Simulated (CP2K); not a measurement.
Consider ethylene sulfite at its PBE geometry (Å).

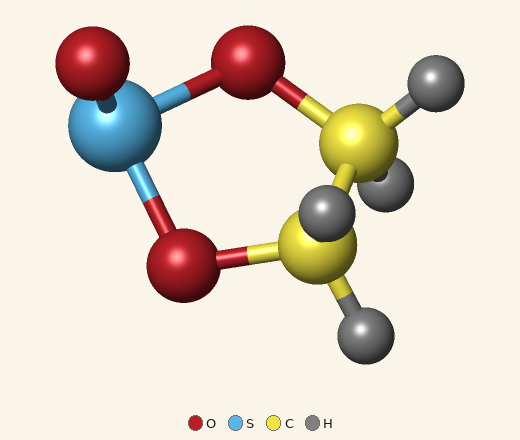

The molecule (oxygen red, sulfur blue, carbon yellow, hydrogen grey).

```xyz
10

O     2.5413   -0.0021   -0.3697
S     1.4036   -0.6743   -0.9858
O     0.4945   -1.3374    0.2533
C    -0.6683   -0.5303    0.5936
C    -0.4704    0.8017   -0.1185
O     0.2261    0.4438   -1.3492
H    -1.5653   -1.0588    0.2424
H    -0.6977   -0.4234    1.6851
H     0.1466    1.5012    0.4625
H    -1.4105    1.2797   -0.4137
```

Method: CP2K XAS_TDP, all-electron GAPW, PBEh(45%), aug-cc-pVDZ, TDA, GW2X-corrected core level, ZORA, spin–orbit coupling.

Where do the S L₂,₃-edge lines lie, and how strong are they?

Leading lines: S2 171.25 eV. The leading line of an atom is its first one with 35 % of the strongest within 2.5 eV of its lowest line over the strength cut. Core ionisation energies at this level: S2 175.73/175.80/176.91 eV; the 2p½ level lies 1.14 eV above the 2p3/2 pair.

The first six lines of each atom computed with a strength over 0.0003:

```csv
atom,energy (eV),states,"strength, one atom",above the computed threshold
S2 (bonded to 3 O),169.80,2,0.0009,
,170.12,1,0.0009,
,170.84,1,0.0004,
,170.87,1,0.0005,
,171.25,1,0.0021,
,171.55,1,0.0006,
```

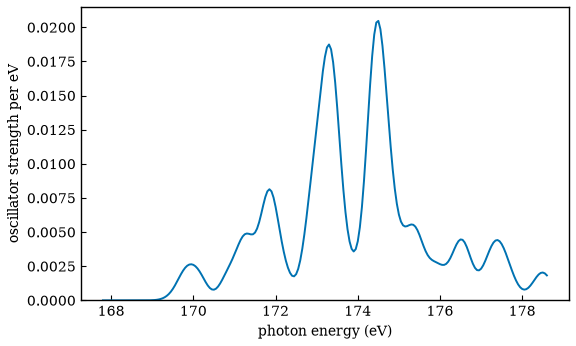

All atoms added, broadened by 0.5 eV.

Lines are vertical, at one geometry, with no vibrational structure. GW2X ionisation energies and lines can be off by 1 to 2 eV either way, and a good line position may hide errors that cancel. Rydberg lines, and the discretised continuum above threshold, depend on the basis and the box.

Run time: 30 s on 2 threads of Arm Neoverse V1, shared host (CP2K, core-level spectrum, PBEh(45%), all-electron, C2H4O3S, 10 atoms, basis aug-cc-pVDZ).

[Banner, clock and machine lines of the logs are left out without a mark of their own.]

[Logs are printed without paths, hosts, clocks, repeated set-up lines and the standing remarks that a program may print on its own settings, such as how far it seeks lower states.]

[Hosts, paths, dates, database ids (printed as entryN), source tags and the programs' standing remarks are cut or masked in the printed files.]
